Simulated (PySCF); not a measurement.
**NMR shielding calculation, with input and output: C₄H₅F₃S**

- system: C₄H₅F₃S, SMILES C=C(SC)C(F)(F)F
- method: GIAO PBE0/pcSseg-1 NMR shielding, non-relativistic, gas phase (PySCF 2.14.0)

The geometry comes from this level: GFN2-xTB, MD frame at 425 fs, 300 K. It belongs to a series of runs on one base structure; here: MD frame at 425 fs, 300 K. Figures and captions count atoms from 1; the log counts them from 0 in places.

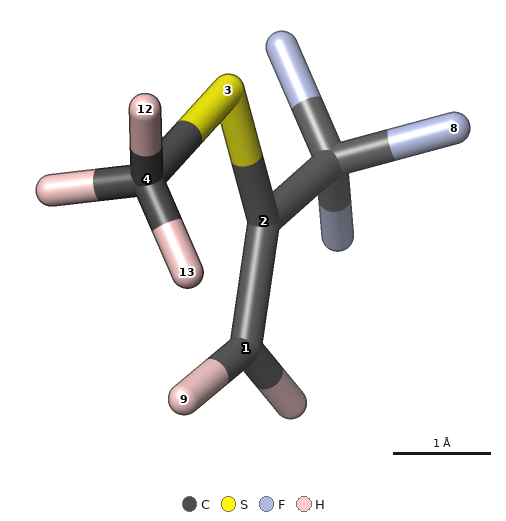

*The structure (stick view, seen at a tilt; atoms are numbered from 1 in the order of the input).*

Bond lengths as drawn: C–C 1.33 to 1.47 Å, C–F 1.34 to 1.39 Å, C–H 1.07 to 1.13 Å and C–S 1.79 to 1.82 Å.

Input:
```
{"job": {"kind": "nmr", "xc": "PBE0", "basis": "pcSseg-1", "pop": false}, "charge": 0, "multiplicity": 1}
C     -1.310400     1.021100     0.719400
C     -1.230100    -0.298900     0.570900
S      0.176500    -1.407900     0.884300
C      1.431800    -0.187500     1.261100
C     -2.353700    -1.178200     0.236700
F     -2.019700    -2.208100    -0.551100
F     -3.428500    -0.557900    -0.381800
F     -2.864800    -1.817900     1.300800
H     -0.468200     1.761500     0.848600
H     -2.327100     1.375400     0.606900
H      1.732600     0.146900     0.294100
H      2.211900    -0.808800     1.684200
H      1.076400     0.642900     1.827700
```

The first line tells a small driver script what to run in PySCF; the rest is the geometry in Å.

Launch command:
```bash
OMP_NUM_THREADS=1 python <driver script> task.json out
```

Output:
```
coarse grid: 12328 points
cycle   1  E = -852.2401792791  dE =  1.170e+00  |g| = 9.079e-01  |ddm| = 3.333e+00
cycle   2  E = -852.0600299241  dE =  1.801e-01  |g| = 1.425e+00  |ddm| = 1.256e+00
cycle   3  E = -852.3810745390  dE = -3.210e-01  |g| = 1.134e-01  |ddm| = 8.463e-01
cycle   4  E = -852.3832360617  dE = -2.162e-03  |g| = 7.072e-02  |ddm| = 1.742e-01
cycle   5  E = -852.3844139613  dE = -1.178e-03  |g| = 1.430e-02  |ddm| = 6.019e-02
cycle   6  E = -852.3844551310  dE = -4.117e-05  |g| = 3.744e-03  |ddm| = 1.289e-02
cycle   7  E = -852.3844587450  dE = -3.614e-06  |g| = 1.089e-03  |ddm| = 5.816e-03
final grid: 118256 points
cycle   8  E = -852.4547727049  dE = -4.189e-05  |g| = 1.021e-02  |ddm| = 3.035e-02
cycle   9  E = -852.4547477410  dE =  2.496e-05  |g| = 1.462e-02  |ddm| = 2.201e-02
cycle  10  E = -852.4547970822  dE = -4.934e-05  |g| = 9.336e-04  |ddm| = 1.418e-02
cycle  11  E = -852.4547972610  dE = -1.788e-07  |g| = 3.243e-04  |ddm| = 1.223e-03
cycle  12  E = -852.4547972836  dE = -2.261e-08  |g| = 1.224e-04  |ddm| = 3.369e-04
cycle  13  E = -852.4547972864  dE = -2.792e-09  |g| = 4.330e-05  |ddm| = 1.127e-04
cycle  14  E = -852.4547972868  dE = -4.588e-10  |g| = 9.666e-06  |ddm| = 5.321e-05
```

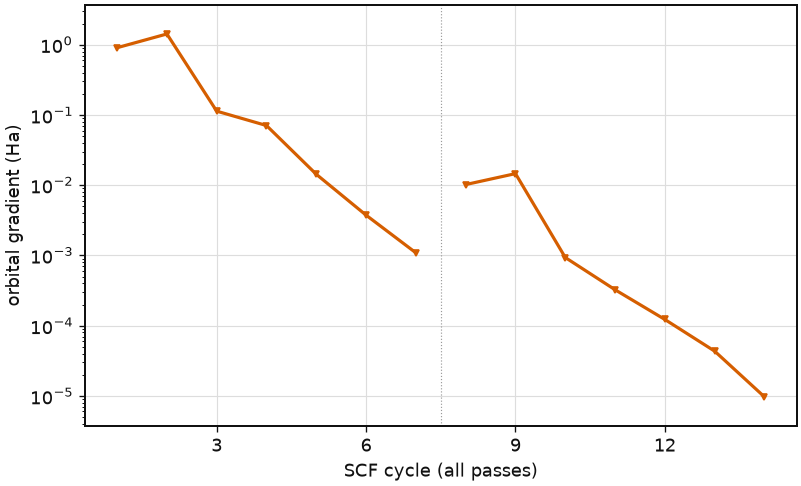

*Convergence of the self-consistent field: orbital gradient against the SCF cycle. The dotted line marks the change from a coarse to the final integration grid.*

The first 7 cycles use a coarse grid, the final grid takes over at cycle 8, and the field converges after 14 cycles in all.

```
converged SCF energy = -852.4547972868

GIAO shielding tensors (ppm)
atom      isotropic    diamagn.    paramagn.     s11        s22        s33       span
  0 C       68.448     252.940    -184.492    -40.703     67.577    178.469    219.172
  1 C       33.085     264.190    -231.105    -72.539     49.183    122.612    195.151
  2 S      432.410    1057.033    -624.624    144.380    457.817    695.033    550.653
  3 C      174.061     254.154     -80.093    165.818    171.910    184.455     18.637
  4 C       52.402     237.623    -185.221     44.639     48.969     63.598     18.960
  5 F      232.854     474.049    -241.195    159.136    221.545    317.880    158.744
  6 F      243.397     472.480    -229.082    145.866    218.637    365.689    219.823
  7 F      227.460     469.433    -241.973    144.704    217.861    319.816    175.113
  8 H       24.985      30.266      -5.280     22.491     23.136     29.329      6.838
  9 H       25.280      29.065      -3.784     22.279     22.662     30.899      8.620
 10 H       29.694      32.925      -3.231     22.804     28.081     38.196     15.392
 11 H       29.378      29.330       0.048     23.624     26.620     37.890     14.265
 12 H       30.132      31.689      -1.557     25.419     28.919     36.057     10.638
```

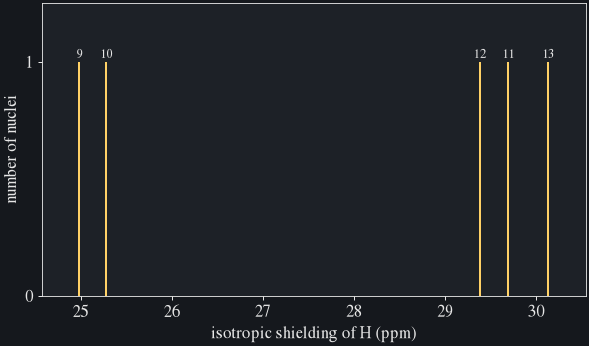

*Isotropic shieldings of the hydrogen nuclei in this fixed geometry, labelled by atom number; shielding grows to the right, so chemical shift grows to the left.*

The least shielded is H9 (25.0 ppm), the most shielded H13 (30.1 ppm).

Results in brief:

| quantity | value |
| --- | --- |
| outcome | converged |
| total energy | −852.454797 hartree |
| HOMO | −6.88 eV |
| LUMO | −1.06 eV |
| dipole moment | 3.97 D |
| isotropic shielding, C | 33.1 to 174.1 ppm |
| isotropic shielding, S | 432.4 ppm |
| isotropic shielding, F | 227.5 to 243.4 ppm |
| isotropic shielding, H | 25.0 to 30.1 ppm |
| hardware | 1 CPU thread, shared host |
| wall time | 49 s |
| peak memory | 0.87 GiB |

Hardware: one thread of Intel Xeon at 2.5 GHz. The machine was shared with other jobs.
